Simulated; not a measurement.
# Converging the field response of a LiBr (001) film, part 3 of 3

Which settings does the induced dipole of a LiBr (001) film need, and which can be cut?

Plane-wave DFT, PBE, built-in PAW (the session's first sound run).

So far, equivalent conductor thickness p/(ε₀AE) (Å): step 2 (run, setting first choice, PBE) 10.1; step 16 (run, box 29 Å (run 5), PBE) 10.1; step 17 (single point, box 29 Å (run 7), PBE) 10.1; step 18 (single point, box 29 Å (run 8), PBE) 10.1; step 19 (LDA) 10.2.

**20. Single point, box 29 Å (run 10)**

This step: plane-wave DFT, PBE, norm-conserving.

input.yaml

```yaml
crystal:
  lattice:
    - [3.8890873, 0.0, 0.0]
    - [0.0, 3.8890873, 0.0]
    - [0.0, 0.0, 29.0]
  atoms:
    - { symbol: Li, position: [0.5, 0.5, 0.3103448276] }
    - { symbol: Br, position: [0.0, 0.0, 0.3103448276] }
    - { symbol: Li, position: [0.0, 0.0, 0.4051724138] }
    - { symbol: Br, position: [0.5, 0.5, 0.4051724138] }
    - { symbol: Li, position: [0.5, 0.5, 0.5] }
    - { symbol: Br, position: [0.0, 0.0, 0.5] }
    - { symbol: Li, position: [0.0, 0.0, 0.5948275862] }
    - { symbol: Br, position: [0.5, 0.5, 0.5948275862] }
    - { symbol: Li, position: [0.5, 0.5, 0.6896551724] }
    - { symbol: Br, position: [0.0, 0.0, 0.6896551724] }
kpoints:
  mp_grid: { grid: [8, 8, 1] }
hamiltonian:
  xc: pbe
  pseudopotentials: { kind: nc }
scf:
  occupations: { method: fixed }
  convergence: { dr2_threshold: 1.0e-10 }
efield:
  axis: 3
  dipole_correction: true
  ramp_position: 0.97
  ramp_width: 0.06
  amplitude: 0.1
output:
  write_potential: true
  write_density: true
  volumetric_format: npy
```

Run with:

```console
> dft run input.yaml --threads 4 --pin off --max-ram 6144MiB --backend cpu --events-out ev --progress --plain --runs-dir out
```

Numbers of over 12 decimals in the logs are rounded to 6 here.

Log:

```text
[...]
Crystal: 10 atoms, lattice volume = 438.625 Å³
Basis set: ecut = 1034.032677 eV, 33069 PW (Γ)
Bands: 35, of which v1, the nominal top of the filled ones, is band 25 counted from 1 (24 counted from 0)
Symmetry: 8 space group operations
k-points: 15 of 64
[...]
k-point 0: bands = [... 21 lower, -2.4950, -2.3679, -2.2293, -2.2293, 2.2357, 2.6879, 3.3827, 3.7775, ... 6 higher]
  k-point 1: bands = [... 21 lower, -2.4663, -2.4101, -2.2824, -2.2155, 2.4623, 2.9320, 3.5564, 3.8691, ... 6 higher]
  k-point 2: bands = [... 21 lower, -2.4789, -2.4049, -2.3784, -2.1972, 2.9016, 3.3952, 3.8831, 4.0971, ... 6 higher]
  k-point 14: bands = [... 21 lower, -3.3082, -3.2395, -3.1363, -2.8151, 3.8301, 4.1623, 4.3758, 4.8467, ... 6 higher]
[key lines of the parts left out:]
SCF converged after 11 iterations
Free energy (F): -3664.151245 eV
Fermi energy:    -2.197209 eV
Dipole field:    D = 0.034874 V/Å  (p = 0.084533 e·Å, saw-weighted, corrected)
```

Run time: 27 s. Hardware: 4 threads of Arm Neoverse V2, shared host; peak memory 2 GiB; 1.8 min of CPU time.

The dipole corresponds to a conductor 10.113 Å thick, +0.03 % from the first choice, at 4.0 times its CPU time.

**21. Single point, box 29 Å (run 11)**

This step: plane-wave DFT, PBE, JTH PAW.

Changes to input.yaml since step 20:

```diff
@@ -20,3 +20,3 @@
   xc: pbe
-  pseudopotentials: { kind: nc }
+  pseudopotentials: { kind: paw, source: jth }
 scf:
```

Log:

```text
[...]
k-point 0: bands = [... 21 lower, -2.4905, -2.3635, -2.2249, -2.2249, 2.2356, 2.6866, 3.3786, 3.7713, ... 6 higher]
  k-point 1: bands = [... 21 lower, -2.4616, -2.4054, -2.2777, -2.2109, 2.4628, 2.9311, 3.5524, 3.8628, ... 6 higher]
  k-point 2: bands = [... 21 lower, -2.4736, -2.3996, -2.3735, -2.1920, 2.9027, 3.3950, 3.8814, 4.0923, ... 6 higher]
  k-point 14: bands = [... 21 lower, -3.3035, -3.2349, -3.1322, -2.8117, 3.8276, 4.1596, 4.3735, 4.8476, ... 6 higher]
[key lines of the parts left out:]
SCF converged after 12 iterations
Free energy (F): -14941.522699 eV
Fermi energy:    -2.192021 eV
Dipole field:    D = 0.034905 V/Å  (p = 0.084610 e·Å, saw-weighted, corrected)
```

The job ended after 34 s (4 threads; peak memory 2.9 GiB).

The dipole corresponds to a conductor 10.123 Å thick, +0.12 % from the first choice, at 5.1 times its CPU time.

**22. Comparing the runs**

Times are for 4 threads of Arm Neoverse V2, shared host. Results by setting:

```
no.                         setting  equivalent conductor thickness p/(ε₀AE) (Å)    time  memory (GiB)
  1                    first choice                                        10.11   6.8 s          0.74
  2                   cutoff 250 eV                                        10.09   3.2 s          0.49
  3                   cutoff 330 eV                                        10.11   4.6 s          0.61
  4                   cutoff 600 eV                                        10.11    11 s           1.1
  5                        mesh 1x1                                        10.73  0.67 s          0.37
  6                        mesh 2x2                                        10.25   1.1 s          0.55
  7                        mesh 4x4                                        10.11   2.5 s          0.60
  8                      mesh 16x16                                        10.11    21 s           1.1
  9                     vacuum 10 Å                                        10.10   4.8 s          0.61
 10                     vacuum 14 Å                                        10.11   5.9 s          0.69
 11                     vacuum 26 Å                                        10.11     9 s          0.87
 12                 field 0.005 V/Å                                        10.11   6.7 s          0.76
 13                  field 0.03 V/Å                                        10.11   6.8 s          0.74
 14                   field 0.3 V/Å                                        10.11   7.1 s          0.74
 15          SCF threshold 1e-04 eV                                        10.11   6.8 s          0.75
 16          SCF threshold 1e-06 eV                                        10.11   6.3 s          0.74
 17          SCF threshold 1e-08 eV                                        10.11   6.4 s          0.76
 18        LDA, built-in PAW (420 eV)                                        10.19   6.7 s          0.70
 19  PBE, norm-conserving (1034 eV)                                        10.11    27 s           2.0
 20          PBE, JTH PAW (1170 eV)                                        10.12    34 s           2.9
```

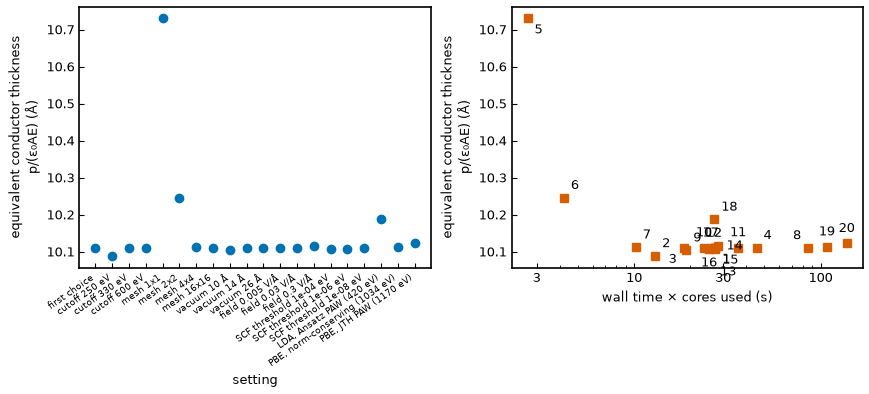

The series as plots; the last panel sets the first result against cost, with the runs numbered as in the table.

**23. What came out**

| Quantity | Value |
| --- | --- |
| equivalent conductor thickness, first choice | 10.11 Å |
| equivalent conductor thickness, cutoff 600 eV | 10.11 Å |
| equivalent conductor thickness, mesh 1x1 | 10.73 Å |
| equivalent conductor thickness, mesh 2x2 | 10.25 Å |
| equivalent conductor thickness, vacuum 26 Å | 10.11 Å |
| equivalent conductor thickness, LDA, built-in PAW (420 eV) | 10.19 Å |

**Reading.** The first choice gives 10.11 Å. Numerical settings off by more than 1 % against it: mesh 1x1 (+6.1 %) and mesh 2x2 (+1.3 %). The cheapest single change that stays within 0.5 % is mesh 4x4, at 36 % of the CPU time. Functionals and files move it by +0.8 % (LDA, built-in PAW (420 eV)), under 0.1 % (PBE, norm-conserving (1034 eV)) and +0.1 % (PBE, JTH PAW (1170 eV)). The film is symmetric and its atoms are held, so the dipole is the electronic response to the field alone. Times of a few seconds on a shared host rank the settings only roughly. In 1 run of the series (vacuum 10 Å) the program warns that electrons reach the sawtooth's ramp, which makes dipole and work function less sure.

[Logs are printed without paths, hosts, clocks, repeated set-up lines and the standing remarks that a program may print on its own settings, such as how far it seeks lower states.]

[Hosts, paths, dates, database ids (printed as entryN), source tags and the programs' standing remarks are cut or masked in the printed files.]

[Maps of the electrostatic potential energy from the program leave out the sawtooth potential of an applied field or a dipole correction, so their vacuum need not be flat; planar profiles and work functions include it.]
